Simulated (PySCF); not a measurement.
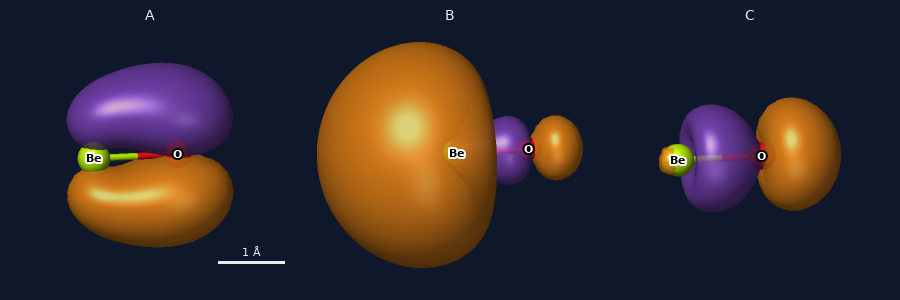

*BeO. Three frontier orbitals, each drawn at the value that holds 80 % of its norm (orange and purple are the two phases), in no order; of a degenerate pair one member is drawn.*

Method: PySCF 2.14.0, PBE0/pcseg-2, non-relativistic, at a bond length of 1.325 Å.

Question: Label each orbital by symmetry, say whether it is occupied, and order them by energy.

Answer: Orbital C: σ, occupied, −8.32 eV; mainly on O (80 %).
Orbital A: π, occupied, −7.38 eV; mainly on O (80 %).
Orbital B: σ, empty, −3.97 eV; mainly on Be (100 %).
